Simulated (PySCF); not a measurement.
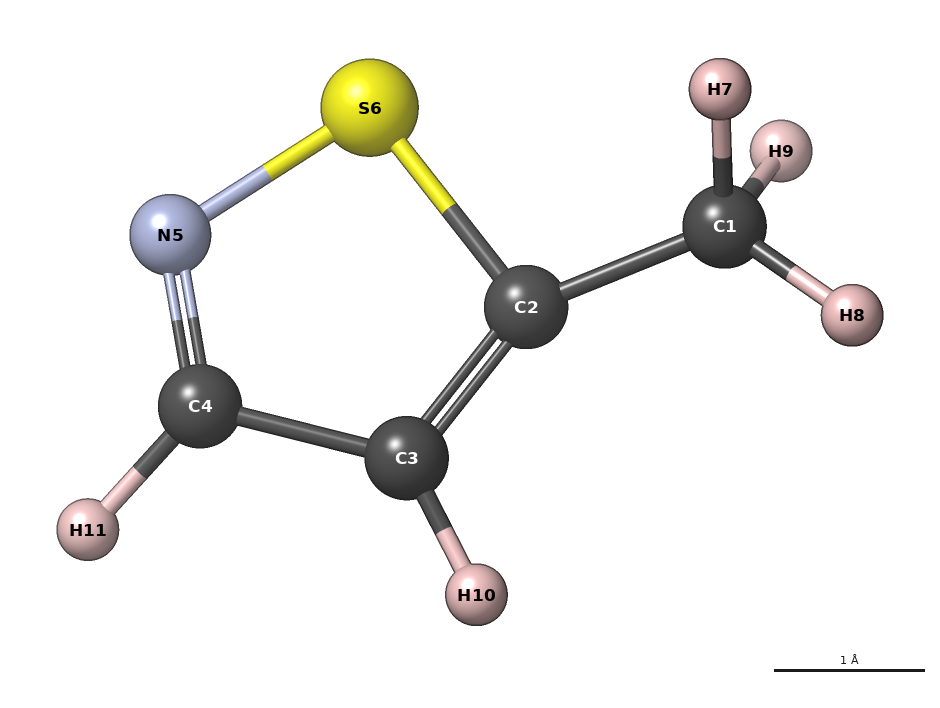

Atoms carry their numbers in the input. Geometry: a distorted geometry made from a computed GFN2-xTB structure, not a minimum.

Question: How are the neighbours of atom 5 arranged?

Answer: N5 has 2 neighbours (C4 at 1.20, S6 at 1.59 Å); the arrangement is bent.

Question: Describe the coordination of atom 3.

Answer: C3 has 3 neighbours (C2 at 1.32, C4 at 1.44, H10 at 1.04 Å); the arrangement is trigonal planar.

Question: Describe the coordination of atom 6.

Answer: S6 has 2 neighbours (C2 at 1.76, N5 at 1.59 Å); the arrangement is bent.

Question: What is the dihedral angle C1–C2–S6–N5?

Answer: 162° in size, that is anti.

Timing: the PBE0/pcSseg-1 NMR shielding run behind this (11 atoms in its input) needed 8.7 s of wall time on one thread (processor not recorded).
